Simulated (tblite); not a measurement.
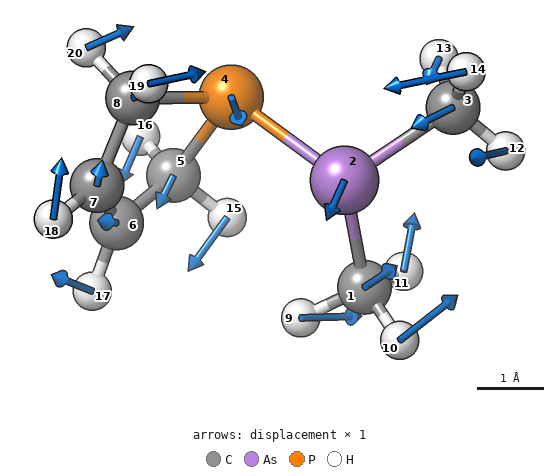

A relaxation of C6H12AsP. The starting structure is drawn; blue arrows show the displacements, at their true length. The two geometries are superimposed by the best rigid fit.

The picture is a ball-and-stick view, seen at a tilt.

Theory: GFN2-xTB geometry optimisation, gas phase (tblite). 

Describe the change and its energy.

The atom that moves furthest after the best rigid fit is H10 (1.37 Å). By element the largest moves are H 1.37 Å, C 0.87 Å, P 0.75 Å, As 0.71 Å. Near-neighbour distances that change, for instance: C6–H17 1.130 → 1.080 Å, C5–C6 1.454 → 1.496 Å, C7–C8 1.456 → 1.495 Å, C6–C7 1.282 → 1.322 Å. Bond angles that change, for instance: C1–As2–P4 109.7° → 94.5°, As2–P4–C8 110.9° → 96.2°, C3–As2–P4 106.7° → 94.2°. Among other motions, torsion angles change about As2–P4 by about 60°, C1–As2 by about 30°. After 173 geometry steps the energy has fallen by 119.0 kJ/mol. Cost: 1.6 s on 1 thread of Intel(R) Xeon(R) Platinum 8488C, on a shared host.
